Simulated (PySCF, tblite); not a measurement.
# C₆H₁₀B₂F₂: geometry, infrared bands and NMR shifts

What infrared bands and NMR shifts should C₆H₁₀B₂F₂ (`C=C/C(=C\CC)B(F)BF`) show?

The runs use tblite 0.8.0 and PySCF 2.14.0, with density-fitted response routines of our own; the level of theory stands in each step. All values are computed, except where a source is named. Atoms count from 0, in the outputs and in this text.

## (1) Starting geometry

20 atoms, charge 0, multiplicity 1; geometry from: force field or distance geometry start.

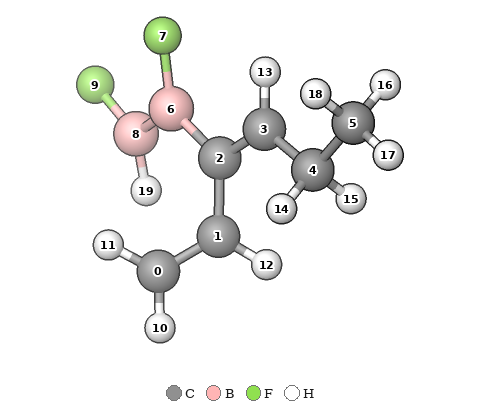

The starting geometry (carbon grey, boron pink, fluorine green, hydrogen white), atoms numbered.

## (2) Optimising the geometry with GFN2-xTB

Job settings and geometry (Å):

```
{"job": {"kind": "relax", "xc": "GFN2-xTB", "basis": "xTB"}, "charge": 0, "multiplicity": 1}
C      1.653500     1.611600    -1.583000
C      0.783700     0.605700    -1.468100
C      0.523500    -0.065000    -0.154000
C     -0.742600    -0.392900     0.181900
C     -1.945600    -0.107800    -0.662900
C     -3.245600    -0.516500     0.020100
B      1.696100    -0.416000     0.839100
F      1.396200    -0.792700     2.209300
B      3.283700    -0.557000     0.345800
F      4.292800    -0.951800     1.293200
H      1.785100     2.083900    -2.547400
H      2.187600     1.996000    -0.729000
H      0.218600     0.305900    -2.323100
H     -0.911100    -0.896100     1.138300
H     -1.990000     0.991400    -0.888200
H     -1.864300    -0.663300    -1.615100
H     -3.236400    -1.603800     0.235300
H     -4.105300    -0.288500    -0.635500
H     -3.360700     0.044700     0.982400
H      3.575700    -0.377300    -0.779800
```

On the command line:

```
$ OMP_NUM_THREADS=1 python probes_run.py task.json out
```

This one command runs all jobs of the session in turn.

Output:

```text
step      E/eV     max force
  0    -812.67900    3.149
  1    -813.05149    1.612
  2    -813.11535    1.959
  3    -813.17636    0.534
  4    -813.20442    0.444
  5    -813.23504    0.357
  6    -813.24412    0.308
  7    -813.25542    0.238
  8    -813.26039    0.191
  9    -813.26301    0.096
 10    -813.26390    0.050
 11    -813.26444    0.048
 12    -813.26486    0.057
 13    -813.26537    0.061
 14    -813.26599    0.067
 15    -813.26673    0.070
 16    -813.26759    0.076
 17    -813.26855    0.072
 18    -813.26948    0.064
 19    -813.27023    0.065
 20    -813.27083    0.054
 21    -813.27149    0.059
 22    -813.27225    0.061
 23    -813.27302    0.057
 24    -813.27367    0.052
 25    -813.27430    0.064
 26    -813.27514    0.073
 27    -813.27641    0.082
 28    -813.27828    0.104
 29    -813.28097    0.159
 30    -813.28460    0.191
 31    -813.28914    0.171
 32    -813.29388    0.223
 33    -813.29127    0.508
 34    -813.30103    0.343
 35    -813.30553    0.147
 36    -813.31030    0.142
 37    -813.31743    0.747
 38    -813.32649    0.172
 39    -813.33232    0.179
 40    -813.33759    0.837
 41    -813.34878    0.181
 42    -813.35451    0.168
 43    -813.36246    0.477
 44    -813.36795    0.156
 45    -813.37359    0.174
 46    -813.38663    0.157
 47    -813.39108    0.150
 48    -813.39519    0.136
 49    -813.39971    0.158
 50    -813.40340    0.114
 51    -813.40477    0.234
 52    -813.40700    0.084
 53    -813.40821    0.073
 54    -813.41024    0.091
 55    -813.41188    0.093
 56    -813.41373    0.116
 57    -813.41548    0.172
 58    -813.41787    0.164
 59    -813.42059    0.118
 60    -813.42291    0.109
 61    -813.42450    0.121
 62    -813.42555    0.087
 63    -813.42650    0.088
 64    -813.42733    0.053
 65    -813.42795    0.055
 66    -813.42846    0.047
 67    -813.42889    0.044
 68    -813.42924    0.040
 69    -813.42957    0.045
 70    -813.42996    0.059
 71    -813.43046    0.061
 72    -813.43109    0.057
 73    -813.43176    0.048
 74    -813.43241    0.046
 75    -813.43297    0.052
 76    -813.43339    0.053
 77    -813.43373    0.051
 78    -813.43405    0.044
 79    -813.43440    0.040
 80    -813.43474    0.040
 81    -813.43508    0.042
 82    -813.43544    0.038
 83    -813.43587    0.046
 84    -813.43635    0.064
 85    -813.43684    0.064
 86    -813.43732    0.052
 87    -813.43785    0.061
 88    -813.43844    0.053
 89    -813.43900    0.046
 90    -813.43947    0.063
 91    -813.43992    0.068
 92    -813.44040    0.060
 93    -813.44081    0.037
 94    -813.44110    0.028
 95    -813.44132    0.040
 96    -813.44162    0.047
 97    -813.44208    0.051
 98    -813.44265    0.050
 99    -813.44306    0.036
100    -813.44325    0.036
101    -813.44346    0.032
102    -813.44368    0.034
103    -813.44415    0.047
104    -813.44452    0.044
105    -813.44499    0.048
106    -813.44550    0.056
107    -813.44623    0.062
108    -813.44714    0.069
109    -813.44783    0.110
110    -813.44839    0.181
111    -813.44931    0.136
112    -813.45010    0.079
113    -813.45093    0.047
114    -813.45153    0.052
115    -813.45249    0.058
116    -813.45309    0.077
117    -813.45330    0.080
118    -813.45364    0.030
119    -813.45376    0.035
120    -813.45388    0.025
121    -813.45413    0.024
122    -813.45427    0.031
123    -813.45444    0.029
124    -813.45454    0.024
125    -813.45461    0.021
126    -813.45467    0.020
127    -813.45475    0.030
128    -813.45485    0.031
129    -813.45498    0.027
130    -813.45511    0.027
131    -813.45523    0.023
132    -813.45534    0.020
133    -813.45544    0.023
134    -813.45553    0.019
135    -813.45560    0.017
136    -813.45565    0.014
137    -813.45568    0.021
138    -813.45573    0.019
139    -813.45578    0.016
140    -813.45582    0.015
141    -813.45586    0.019
142    -813.45591    0.021
143    -813.45595    0.012
144    -813.45598    0.010
145    -813.45600    0.010
146    -813.45602    0.013
147    -813.45604    0.013
148    -813.45606    0.008
```

Hardware: 1 thread of Arm Neoverse V1, shared host.

Relaxation path: (not every step is listed)

```tsv
step	energy from step 0 (eV)	largest force (eV/Å)
0	0.0000	3.1492
1	-0.3725	1.6118
2	-0.4364	1.9589
3	-0.4974	0.5344
4	-0.5254	0.4435
5	-0.5560	0.3568
6	-0.5651	0.3077
7	-0.5764	0.2377
8	-0.5814	0.1907
21	-0.5925	0.0586
34	-0.6220	0.3426
47	-0.7121	0.1505
60	-0.7439	0.1089
73	-0.7528	0.0478
86	-0.7583	0.0524
99	-0.7641	0.0364
112	-0.7711	0.0793
125	-0.7756	0.0211
138	-0.7767	0.0186
143	-0.7770	0.0124
144	-0.7770	0.0103
145	-0.7770	0.0099
146	-0.7770	0.0127
147	-0.7770	0.0129
148	-0.7771	0.0079
```

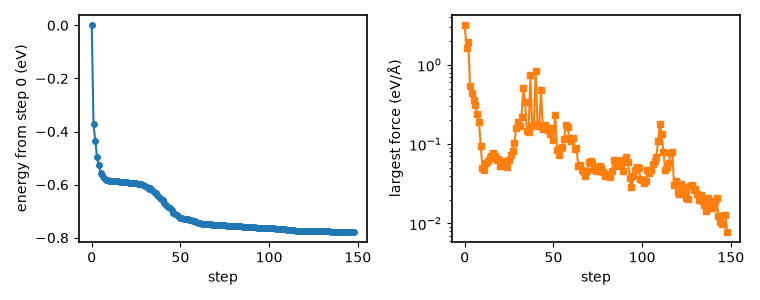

Energy and largest force along the relaxation.

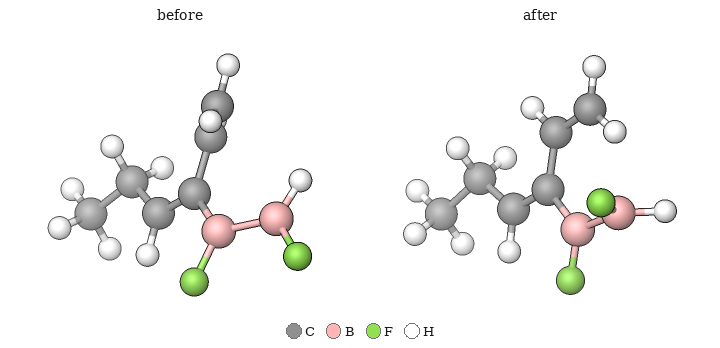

The geometry before (left) and after (right).

Distances of close pairs at the start and the end, largest changes first:

```tsv
bond	before (Å)	after (Å)	change (Å)
B6–F7	1.452	1.337	-0.116
B8–F9	1.439	1.324	-0.115
C1–C2	1.498	1.461	-0.037
C5–H18	1.120	1.088	-0.032
C4–H14	1.123	1.094	-0.029
C5–H16	1.108	1.088	-0.021
B6–B8	1.668	1.688	+0.020
C5–H17	1.105	1.088	-0.017
```

The final coordinates are the input of the step that follows.

## (3) Vibrational analysis with GFN2-xTB

Job settings and geometry (Å):

```
{"job": {"kind": "ir", "xc": "GFN2-xTB", "basis": "xTB"}, "charge": 0, "multiplicity": 1}
C      1.940482     1.207397    -1.744182
C      0.738470     0.815154    -1.341887
C      0.477611    -0.095287    -0.228784
C     -0.789413    -0.462606     0.069507
C     -2.044599    -0.028623    -0.614989
C     -3.293456    -0.525845     0.104226
B      1.645314    -0.641311     0.670532
F      1.273780    -1.561102     1.566545
B      3.271278    -0.204948     0.547064
F      3.780400     0.856480     1.153881
H      2.071657     1.881661    -2.573233
H      2.842168     0.866890    -1.257457
H     -0.129572     1.181092    -1.874454
H     -0.936132    -1.148593     0.893322
H     -2.073116     1.063234    -0.677107
H     -2.041361    -0.407278    -1.642545
H     -3.302851    -1.612626     0.150234
H     -4.189783    -0.197594    -0.417536
H     -3.327339    -0.137298     1.119730
H      4.081313    -0.838119    -0.043324
```

Output:

```text
mode    cm-1     km/mol
  1      22.8      0.16
  2      35.7      0.68
  3      57.9      0.54
  4     110.9      0.52
  5     126.6      0.93
  6     154.1      1.07
  7     177.4      3.24
  8     202.6      9.91
  9     243.2      0.13
 10     271.0      2.37
 11     308.8      1.17
 12     357.9      1.33
 13     369.0      0.51
 14     412.2     13.25
 15     521.9      9.37
 16     575.9     35.28
 17     663.9      8.56
 18     703.6      5.46
 19     711.0    102.76
 20     760.3     14.94
 21     858.7      1.53
 22     875.5     32.44
 23     884.3      9.64
 24     974.1      4.05
 25    1002.6     47.47
 26    1007.0     13.07
 27    1057.1     44.88
 28    1065.0      1.36
 29    1093.8      3.01
 30    1132.0      4.68
 31    1171.7    147.40
 32    1210.2     66.16
 33    1236.9      0.42
 34    1252.2    236.99
 35    1291.8      4.88
 36    1312.7      1.98
 37    1350.0      1.11
 38    1403.6      3.19
 39    1416.2      2.16
 40    1455.8      8.67
 41    1504.4      3.28
 42    1504.9      2.45
 43    1596.0    107.22
 44    1671.2      3.16
 45    2512.9    152.57
 46    2930.2     23.54
 47    2955.6     13.37
 48    3034.2     35.44
 49    3035.7     39.40
 50    3040.9     31.05
 51    3056.5      2.96
 52    3065.4     14.73
 53    3074.3    101.99
 54    3121.0     47.67
```

The strongest bands and the atoms that carry them (share of the mass-weighted mode):

```tsv
cm⁻¹	km/mol	atoms
711	102.8	H19 51 %, B8 31 %
1172	147.4	B6 49 %, F7 22 %
1210	66.2	C2 33 %, H13 16 %, B6 15 %, C1 12 %
1252	237.0	B8 57 %, F9 19 %, B6 13 %
1596	107.2	C3 50 %, C2 44 %
2513	152.6	H19 93 %
3074	102.0	H11 77 %
3121	47.7	H10 84 %
```

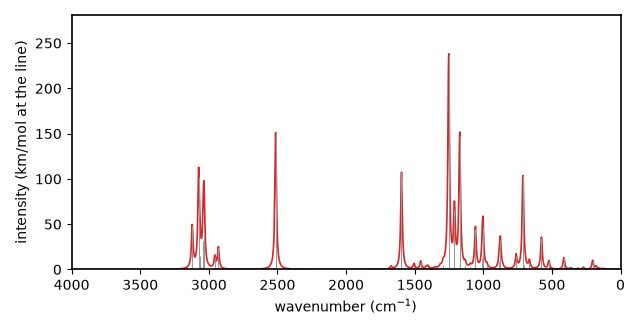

The infrared spectrum from these modes, unscaled. Lines are broadened to a width of 14 cm⁻¹ (Lorentzian).

## (4) Shielding tensors: PBE0/pcSseg-1

Settings changed since step 3:

```diff
@@ -1,2 +1,2 @@
-{"job": {"kind": "ir", "xc": "GFN2-xTB", "basis": "xTB"}, "charge": 0, "multiplicity": 1}
+{"job": {"kind": "nmr", "xc": "PBE0", "basis": "pcSseg-1"}, "charge": 0, "multiplicity": 1}
 C      1.940482     1.207397    -1.744182
```

With the program's defaults for keys left out, this is: GIAO PBE0/pcSseg-1 NMR shielding, non-relativistic, gas phase.

Output:

```text
coarse grid: 17064 points
cycle   1  E = -483.3364642308  dE =  1.094e+00  |g| = 6.785e-01  |ddm| = 4.104e+00
cycle   2  E = -483.2707224537  dE =  6.574e-02  |g| = 9.745e-01  |ddm| = 1.257e+00
cycle   3  E = -483.4239317329  dE = -1.532e-01  |g| = 9.777e-02  |ddm| = 7.339e-01
cycle   4  E = -483.4257800689  dE = -1.848e-03  |g| = 3.235e-02  |ddm| = 1.048e-01
cycle   5  E = -483.4260137462  dE = -2.337e-04  |g| = 7.882e-03  |ddm| = 3.745e-02
cycle   6  E = -483.4260249940  dE = -1.125e-05  |g| = 4.071e-03  |ddm| = 9.208e-03
cycle   7  E = -483.4260290782  dE = -4.084e-06  |g| = 6.998e-04  |ddm| = 3.883e-03
final grid: 166592 points
cycle   8  E = -483.4931718867  dE = -7.714e-05  |g| = 8.565e-03  |ddm| = 4.364e-02
cycle   9  E = -483.4931679965  dE =  3.890e-06  |g| = 9.436e-03  |ddm| = 1.589e-02
cycle  10  E = -483.4931897342  dE = -2.174e-05  |g| = 1.708e-03  |ddm| = 8.739e-03
cycle  11  E = -483.4931904979  dE = -7.637e-07  |g| = 3.859e-04  |ddm| = 1.888e-03
cycle  12  E = -483.4931905351  dE = -3.714e-08  |g| = 9.902e-05  |ddm| = 4.124e-04
cycle  13  E = -483.4931905372  dE = -2.176e-09  |g| = 3.947e-05  |ddm| = 1.194e-04
cycle  14  E = -483.4931905375  dE = -2.739e-10  |g| = 9.867e-06  |ddm| = 4.327e-05
converged SCF energy = -483.4931905375

GIAO shielding tensors (ppm)
atom      isotropic    diamagn.    paramagn.     s11        s22        s33       span
  0 C       63.288     256.390    -193.101    -40.023     73.150    156.739    196.761
  1 C       43.446     256.410    -212.963    -78.854     46.450    162.743    241.597
  2 C       38.835     259.378    -220.543    -57.376     19.139    154.743    212.119
  3 C       22.149     259.500    -237.351    -86.722     11.967    141.202    227.924
  4 C      161.109     249.690     -88.581    151.745    163.433    168.148     16.403
  5 C      171.263     244.609     -73.347    156.802    170.875    186.111     29.309
  6 B       49.007     195.613    -146.605    -13.297     64.655     95.663    108.960
  7 F      214.538     471.864    -257.326     29.466     75.918    538.229    508.763
  8 B       39.087     193.299    -154.212    -36.188     56.980     96.470    132.658
  9 F      162.824     464.645    -301.821    -38.226    -32.418    559.115    597.340
 10 H       26.078      29.279      -3.201     24.235     24.883     29.117      4.882
 11 H       26.714      33.368      -6.653     24.545     26.859     28.739      4.194
 12 H       24.714      34.188      -9.474     21.079     22.419     30.645      9.566
 13 H       24.853      36.489     -11.636     20.875     22.610     31.074     10.199
 14 H       29.251      32.625      -3.374     23.916     29.937     33.900      9.984
 15 H       29.313      31.522      -2.209     24.148     29.561     34.231     10.083
 16 H       30.394      28.631       1.762     26.624     28.276     36.280      9.655
 17 H       30.444      26.490       3.953     25.634     28.200     37.497     11.863
 18 H       30.455      29.139       1.317     26.764     28.372     36.231      9.467
 19 H       25.396      28.619      -3.223     22.912     26.111     27.166      4.254
```

It took 47 s on 1 thread of Arm Neoverse V1, shared host; peak memory 1.1 GiB.

The references, computed at this level on geometries of the same kind, shield at (ppm): ¹H TMS 31.72, ¹³C TMS 186.9, ¹⁹F CFCl3 170.9, ¹¹B BF3·OEt2 100.1. Their shielding less the atom's gives the shift. The references are single molecules in the gas phase, so shifts against H2O, NH3, PH3, H3PO4 or CFCl3 are not on the usual liquid scales and can be off by tens of ppm. Atoms listed in one row are averaged.

```tsv
atoms	environment	σ (ppm)	δ (ppm)	δ scaled to CDCl3
C3	alkene CH	22.1	164.8	158.9
C2	fully substituted alkene carbon	38.8	148.1	142.6
C1	alkene CH	43.4	143.5	138.1
C0	terminal =CH2 carbon	63.3	123.6	118.8
C4	allylic sp3 CH2	161.1	25.8	23.3
C5	methyl carbon	171.3	15.7	13.4
H12	hydrogen on an alkene CH	24.71	7.00	6.71
H13	hydrogen on an alkene CH	24.85	6.86	6.58
H19	hydrogen on a boron bonded to B, F	25.40	6.32	–
H10	hydrogen on a terminal =CH2 carbon	26.08	5.64	5.42
H11	hydrogen on a terminal =CH2 carbon	26.71	5.00	4.82
H14, H15	hydrogen on an allylic sp3 CH2	29.28	2.43	2.40
H16, H17, H18	hydrogen on a methyl carbon	30.43	1.29	1.32
B8	boron bonded to B, F, H	39.1	61.0	–
B6	boron bonded to C, B, F	49.0	51.1	–
F9	fluorine bonded to B	162.8	8.1	–
F7	fluorine bonded to B	214.5	-43.6	–
```

The scaled column applies a straight-line fit of computed shieldings to shifts measured in CDCl3, and one for carbons that bear F (root-mean-square error 0.16 ppm for H, 1.9 ppm for C).

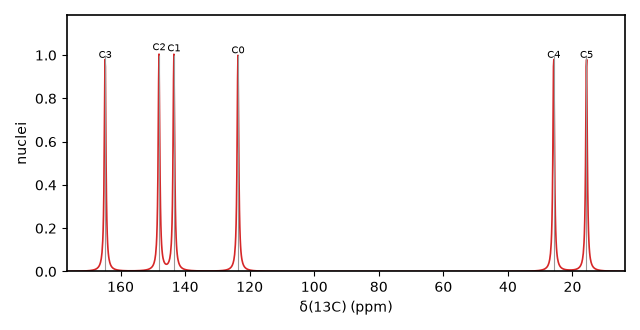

¹³C lines at the computed shifts, without couplings. Lines are broadened to a width of 0.60 ppm (Lorentzian).

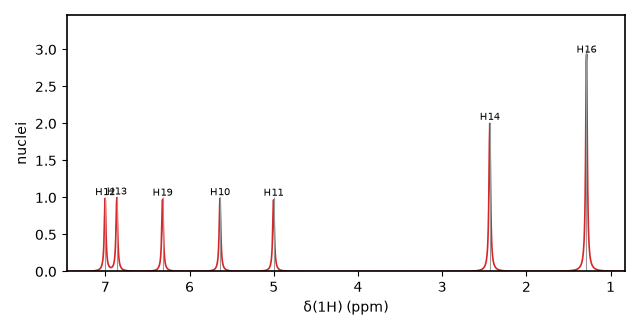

¹H lines at the computed shifts, without couplings. Lines are broadened to a width of 0.02 ppm (Lorentzian).

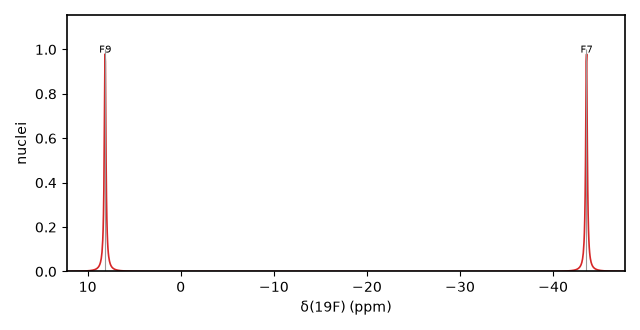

¹⁹F lines at the computed shifts, without couplings. Lines are broadened to a width of 0.21 ppm (Lorentzian).

Charges from the same density, by scheme (e):

```tsv
atoms	Mulliken	IAO	Hirshfeld	ESP fit
C0	-0.15	-0.30	-0.09	-0.52
C1	-0.15	-0.13	-0.04	0.06
C2	-0.38	-0.17	-0.10	-0.36
C3	-0.14	-0.07	-0.01	0.02
C4	-0.25	-0.27	-0.06	0.09
C5	-0.25	-0.42	-0.11	-0.40
B6	0.56	0.37	0.18	0.35
F7	-0.30	-0.30	-0.13	-0.27
B8	0.29	0.26	0.16	0.44
F9	-0.29	-0.29	-0.13	-0.26
```

ESP fit charges:

C0 -0.52; C1 0.06; C2 -0.36; C3 0.02; C4 0.09; C5 -0.40; B6 0.35; F7 -0.27; B8 0.44; F9 -0.26; H10 0.21; H11 0.20; H12 0.09; H13 0.11; H14 0.05; H15 0.04; H16 0.11; H17 0.10; H18 0.10; H19 -0.16

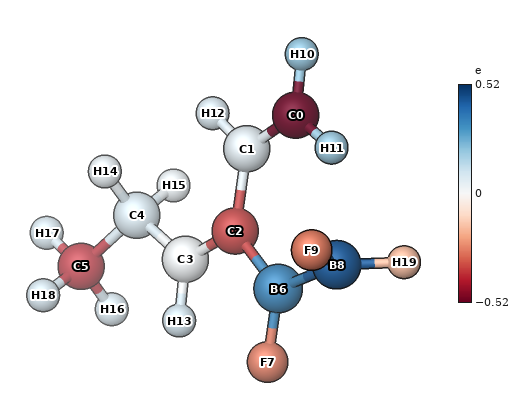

ESP fit charges, as colours on the atoms.

Mayer bond orders: C0–C1 1.92, C1–C2 1.09, C2–C3 1.79, C3–C4 1.02, C4–C5 1.07, C2–B6 0.95, B6–F7 1.10, B6–B8 0.97, B8–F9 1.10.

## (5) Results

| quantity | value |
| --- | --- |
| strongest single infrared mode (GFN2-xTB) | 1252 cm⁻¹, 237 km/mol |
| zero-point energy (GFN2-xTB) | 94.3 kcal/mol |
| ¹³C shifts against TMS (PBE0/pcSseg-1) | 164.8, 148.1, 143.5, 123.6, 25.8, 15.7 ppm |
| ¹H shifts against TMS (PBE0/pcSseg-1, means over atoms taken as alike) | 7.00, 6.86, 6.32, 5.64, 5.00, 2.43, 1.29 ppm |
| ¹¹B shifts against BF3·OEt2 (PBE0/pcSseg-1) | 61.0, 51.1 ppm |
| ¹⁹F shifts against CFCl3 (PBE0/pcSseg-1) | 8.1, -43.6 ppm |

**Reading.** Over 148 steps the energy fell by 0.777 eV; of the close pairs, B6–F7 changed most, 1.452 to 1.337 Å. No mode is imaginary among the 54: a minimum at this level. The strongest single mode, at 1252 cm⁻¹, moves mainly B8. Unscaled tight-binding wavenumbers are off by several per cent, some by more. Its intensities can rank the bands wrongly. At PBE0/pcSseg-1: The largest span, 597 ppm, is at F9, where the paramagnetic term is -302 ppm.
